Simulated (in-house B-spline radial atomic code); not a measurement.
# Hg²³⁺: excited configurations in jj coupling

Aim: the energies of several excited configurations of Hg²³⁺ above a reference configuration, each from its own self-consistent run.

Method: Dirac-Hartree-Fock, average of configuration, Fermi nucleus, basis-set limit. Code: in-house B-spline radial atomic code version 1.

### Step 1. The atom as given

```
element       : mercury (Z = 80)
charge        : +23
electrons     : 57
configuration : 1s2 2s2 2p6 3s2 3p6 3d10 4s2 4p6 4d10 4f-6 4f+5
Hamiltonian   : Dirac-Coulomb
nucleus       : Fermi, rms radius 5.465 fm
```

In configurations, a minus sign after the shell means j = l − 1/2 and a plus sign j = l + 1/2; the count of electrons follows.

Input settings:

```ini
Z = 80
electrons = 57.0
configuration = 1s2 2s2 2p6 3s2 3p6 3d10 4s2 4p6 4d10 4f-6 4f+5
hamiltonian = dirac
method = hf
spin_polarised = False
nucleus = fermi
rms_radius = 5.4648
mass_number = 202
atomic_mass = 201.970643604
speed_of_light = 137.035999084
```

The reference is known from an earlier run: -19428.061579 hartree in all. Up to eight levels, counted from the top:

| orbital | occupation | energy (eV) | <r> (bohr) |
| --- | --- | --- | --- |
| 3d5/2 | 6 | -2971.13 | 0.1666 |
| 4s1/2 | 2 | -1436.64 | 0.3939 |
| 4p1/2 | 2 | -1315.25 | 0.3948 |
| 4p3/2 | 4 | -1200.52 | 0.4242 |
| 4d3/2 | 4 | -1002.54 | 0.4253 |
| 4d5/2 | 6 | -974.60 | 0.4353 |
| 4f5/2 | 6 | -721.14 | 0.4299 |
| 4f7/2 | 5 | -714.01 | 0.4349 |

### Step 2. 1s2 2s2 2p6 3s2 3p6 3d10 4s2 4p6 4d-3 4d+6 4f-3 4f+8 8g+1

The settings differ from step 1 so:

```diff
@@ -2,3 +2,3 @@
 electrons = 57.0
-configuration = 1s2 2s2 2p6 3s2 3p6 3d10 4s2 4p6 4d10 4f-6 4f+5
+configuration = 1s2 2s2 2p6 3s2 3p6 3d10 4s2 4p6 4d-3 4d+6 4f-3 4f+8 8g+1
 hamiltonian = dirac
```

From the run's result record (rounded, not every field):

```text
status: converged
iterations: 9
energy [hartree]: {"total": -19395.8346853, "kinetic": 22379.976042, "nuclear": -47494.1565797, "coulomb": 6055.12367219, "exact_exchange": -336.777819816}
breit [hartree]: {"gaunt": 25.16232, "retardation": -2.663299, "frequency_dependence": -0.4961496}
qed [hartree]: {"self_energy": 18.97552, "uehling": -3.904972, "wichmann_kroll": 0.1737003}
recoil [hartree]: 0.03196041
total_with_corrections [hartree]: -19358.5556075
orbitals [hartree, bohr; first row names the columns]:
  - ["name", "occ", "eps", "<r>"]
  - ["1s1/2", 2.0, -3099.9734, 0.01659]
  - ["2s1/2", 2.0, -575.70245, 0.069201]
  - ["2p1/2", 2.0, -552.33867, 0.056981]
  - ["2p3/2", 4.0, -480.64687, 0.065611]
  - ["3s1/2", 2.0, -158.03163, 0.1795]
  - ["3p1/2", 2.0, -147.53564, 0.17002]
  - ["3p3/2", 4.0, -131.4804, 0.18571]
  - ["3d3/2", 4.0, -114.29907, 0.16182]
  - ["3d5/2", 6.0, -111.09962, 0.16662]
  - ["4s1/2", 2.0, -54.217148, 0.39235]
  - ["4p1/2", 2.0, -49.447954, 0.39319]
  - ["4p3/2", 4.0, -45.601302, 0.42187]
  - ["4d3/2", 3.0, -37.91912, 0.42265]
  - ["4d5/2", 6.0, -37.446524, 0.43126]
  - ["4f5/2", 3.0, -27.720917, 0.42438]
  - ["4f7/2", 8.0, -27.753256, 0.42798]
  - ["8g9/2", 1.0, -4.6615323, 3.4233]
sum_r [bohr^k]: {"-1": 593.7266, "1": 18.87113, "2": 19.7001}
energy_minus_base [hartree]: 32.2268941
energy_minus_base_with_corrections [hartree]: 32.1784166
```

Wall time 1.4 s (1 thread, shared host).

energy_minus_base is the energy less that of the reference run.

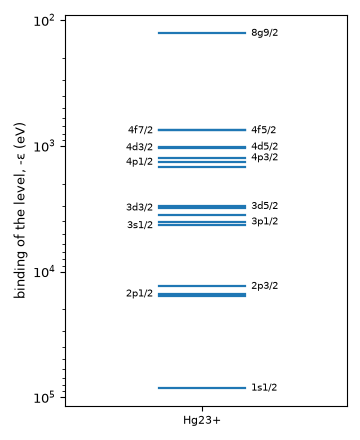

Orbital energies of this run on a logarithmic scale.

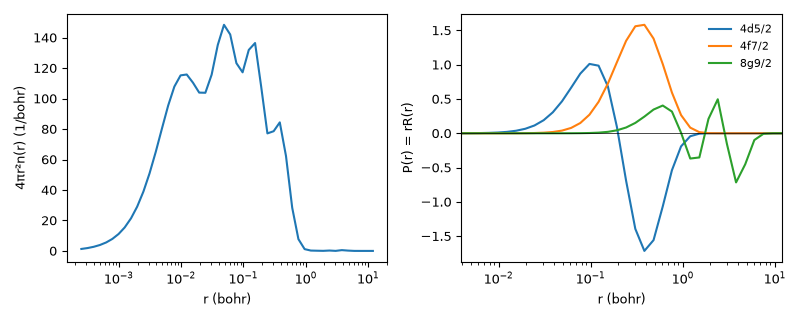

Radial density (left) and the radial functions of 4d5/2, 4f7/2, 8g9/2 (right).

Clear maxima of the radial density (full grid of the record): 0.012, 0.049, 0.15, 0.38, 2.4, 3.8 bohr.

### Step 3. Configuration 1s2 2s2 2p6 3s2 3p6 3d10 4s2 4p6 4d10 4f-3 4f+8

The settings differ from step 2 so:

```diff
@@ -2,3 +2,3 @@
 electrons = 57.0
-configuration = 1s2 2s2 2p6 3s2 3p6 3d10 4s2 4p6 4d-3 4d+6 4f-3 4f+8 8g+1
+configuration = 1s2 2s2 2p6 3s2 3p6 3d10 4s2 4p6 4d10 4f-3 4f+8
 hamiltonian = dirac
```

Result record:

```text
status: converged
iterations: 9
energy [hartree]: {"total": -19427.570721, "kinetic": 22412.6652831, "nuclear": -47647.0332341, "coulomb": 6147.63418855, "exact_exchange": -340.836958444}
breit [hartree]: {"gaunt": 25.20171, "retardation": -2.667935, "frequency_dependence": -0.4955873}
qed [hartree]: {"self_energy": 18.97191, "uehling": -3.90448, "wichmann_kroll": 0.1736784}
recoil [hartree]: 0.03196404
total_with_corrections [hartree]: -19390.2594607
orbitals [hartree, bohr; first row names the columns]:
  - ["name", "occ", "eps", "<r>"]
  - ["1s1/2", 2.0, -3098.0441, 0.01659]
  - ["2s1/2", 2.0, -573.81578, 0.069208]
  - ["2p1/2", 2.0, -550.46418, 0.05699]
  - ["2p3/2", 4.0, -478.74236, 0.065619]
  - ["3s1/2", 2.0, -156.32449, 0.17959]
  - ["3p1/2", 2.0, -145.82652, 0.17012]
  - ["3p3/2", 4.0, -129.77452, 0.18582]
  - ["3d3/2", 4.0, -112.61299, 0.16173]
  - ["3d5/2", 6.0, -109.35564, 0.16675]
  - ["4s1/2", 2.0, -52.81534, 0.39378]
  - ["4p1/2", 2.0, -48.178177, 0.39482]
  - ["4p3/2", 4.0, -44.216514, 0.42401]
  - ["4d3/2", 4.0, -36.531628, 0.4259]
  - ["4d5/2", 6.0, -36.046428, 0.43459]
  - ["4f5/2", 3.0, -26.411254, 0.43024]
  - ["4f7/2", 8.0, -26.334756, 0.43411]
sum_r [bohr^k]: {"-1": 595.6376, "1": 15.9861, "2": 6.711554}
energy_minus_base [hartree]: 0.490858401
energy_minus_base_with_corrections [hartree]: 0.474563344
```

Wall time 0.81 s (1 thread, shared host).

### Step 4. Configuration 1s2 2s2 2p6 3s2 3p6 3d10 4s2 4p6 4d10 4f-4 4f+7

The settings differ from step 3 so:

```diff
@@ -2,3 +2,3 @@
 electrons = 57.0
-configuration = 1s2 2s2 2p6 3s2 3p6 3d10 4s2 4p6 4d10 4f-3 4f+8
+configuration = 1s2 2s2 2p6 3s2 3p6 3d10 4s2 4p6 4d10 4f-4 4f+7
 hamiltonian = dirac
```

Result record:

```text
status: converged
iterations: 9
energy [hartree]: {"total": -19427.6734219, "kinetic": 22413.0926489, "nuclear": -47648.1660935, "coulomb": 6147.33695641, "exact_exchange": -339.936933766}
breit [hartree]: {"gaunt": 25.20594, "retardation": -2.667913, "frequency_dependence": -0.4955191}
qed [hartree]: {"self_energy": 18.97121, "uehling": -3.90447, "wichmann_kroll": 0.173678}
recoil [hartree]: 0.0319633
total_with_corrections [hartree]: -19390.3585316
orbitals [hartree, bohr; first row names the columns]:
  - ["name", "occ", "eps", "<r>"]
  - ["1s1/2", 2.0, -3098.0296, 0.01659]
  - ["2s1/2", 2.0, -573.80015, 0.069208]
  - ["2p1/2", 2.0, -550.44968, 0.05699]
  - ["2p3/2", 4.0, -478.72599, 0.065619]
  - ["3s1/2", 2.0, -156.31124, 0.17959]
  - ["3p1/2", 2.0, -145.84538, 0.17016]
  - ["3p3/2", 4.0, -129.74247, 0.1858]
  - ["3d3/2", 4.0, -112.65721, 0.16182]
  - ["3d5/2", 6.0, -109.30132, 0.16669]
  - ["4s1/2", 2.0, -52.809992, 0.3938]
  - ["4p1/2", 2.0, -48.231523, 0.39481]
  - ["4p3/2", 4.0, -44.184878, 0.42407]
  - ["4d3/2", 4.0, -36.63641, 0.42569]
  - ["4d5/2", 6.0, -35.970712, 0.43481]
  - ["4f5/2", 4.0, -26.442404, 0.4301]
  - ["4f7/2", 7.0, -26.304099, 0.43435]
sum_r [bohr^k]: {"-1": 595.6517, "1": 15.98419, "2": 6.709903}
energy_minus_base [hartree]: 0.388157428
energy_minus_base_with_corrections [hartree]: 0.375492455
```

It took 0.84 s on 1 thread, shared host.

### Step 5. Configuration 1s2 2s2 2p6 3s2 3p6 3d10 4s2 4p6 4d10 4f-5 4f+6

The settings differ from step 4 so:

```diff
@@ -2,3 +2,3 @@
 electrons = 57.0
-configuration = 1s2 2s2 2p6 3s2 3p6 3d10 4s2 4p6 4d10 4f-4 4f+7
+configuration = 1s2 2s2 2p6 3s2 3p6 3d10 4s2 4p6 4d10 4f-5 4f+6
 hamiltonian = dirac
```

Result record:

```text
status: converged
iterations: 9
energy [hartree]: {"total": -19427.8370509, "kinetic": 22413.5792733, "nuclear": -47649.4426421, "coulomb": 6147.84851568, "exact_exchange": -339.822197863}
breit [hartree]: {"gaunt": 25.21198, "retardation": -2.667892, "frequency_dependence": -0.4954508}
qed [hartree]: {"self_energy": 18.9705, "uehling": -3.90446, "wichmann_kroll": 0.1736775}
recoil [hartree]: 0.03196254
total_with_corrections [hartree]: -19390.5167278
orbitals [hartree, bohr; first row names the columns]:
  - ["name", "occ", "eps", "<r>"]
  - ["1s1/2", 2.0, -3098.0132, 0.01659]
  - ["2s1/2", 2.0, -573.78258, 0.069208]
  - ["2p1/2", 2.0, -550.43326, 0.05699]
  - ["2p3/2", 4.0, -478.70769, 0.065618]
  - ["3s1/2", 2.0, -156.29603, 0.17959]
  - ["3p1/2", 2.0, -145.86228, 0.17019]
  - ["3p3/2", 4.0, -129.7085, 0.18579]
  - ["3d3/2", 4.0, -112.69955, 0.16192]
  - ["3d5/2", 6.0, -109.24511, 0.16664]
  - ["4s1/2", 2.0, -52.803448, 0.39382]
  - ["4p1/2", 2.0, -48.283671, 0.3948]
  - ["4p3/2", 4.0, -44.152156, 0.42415]
  - ["4d3/2", 4.0, -36.74005, 0.42549]
  - ["4d5/2", 6.0, -35.893921, 0.43504]
  - ["4f5/2", 5.0, -26.472401, 0.42997]
  - ["4f7/2", 6.0, -26.272316, 0.43461]
sum_r [bohr^k]: {"-1": 595.6677, "1": 15.98178, "2": 6.707676}
energy_minus_base [hartree]: 0.224528497
energy_minus_base_with_corrections [hartree]: 0.217296219
```

Wall time 0.83 s (1 thread, shared host).

### Step 6. All configurations in order

| net move | configuration | energy above the reference (eV) | with Breit, QED, recoil (eV) | largest <r> (bohr) |
| --- | --- | --- | --- | --- |
| 4f5/2 → 4f7/2 | 1s2 2s2 2p6 3s2 3p6 3d10 4s2 4p6 4d10 4f-5 4f+6 | 6.110 | 5.913 | 0.435 |
| 2×4f5/2 → 2×4f7/2 | 1s2 2s2 2p6 3s2 3p6 3d10 4s2 4p6 4d10 4f-4 4f+7 | 10.562 | 10.218 | 0.435 |
| 3×4f5/2 → 3×4f7/2 | 1s2 2s2 2p6 3s2 3p6 3d10 4s2 4p6 4d10 4f-3 4f+8 | 13.357 | 12.914 | 0.435 |
| 4d3/2, 3×4f5/2 → 3×4f7/2, 8g9/2 | 1s2 2s2 2p6 3s2 3p6 3d10 4s2 4p6 4d-3 4d+6 4f-3 4f+8 8g+1 | 876.94 | 875.62 | 3.42 |

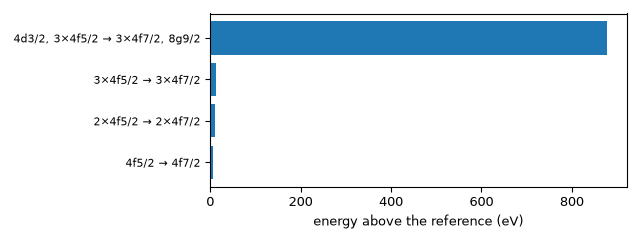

The configurations in order of energy, labelled by the net move of electrons.

**Reading.** The energies run from 6.110 eV (4f5/2 → 4f7/2) to 876.94 eV (4d3/2, 3×4f5/2 → 3×4f7/2, 8g9/2). Koopmans' estimate of the ionisation threshold is 714.01 eV; 1 configuration exceeds it by over 2 % and could autoionise. These are averages over configurations, without correlation, not spectroscopic levels.
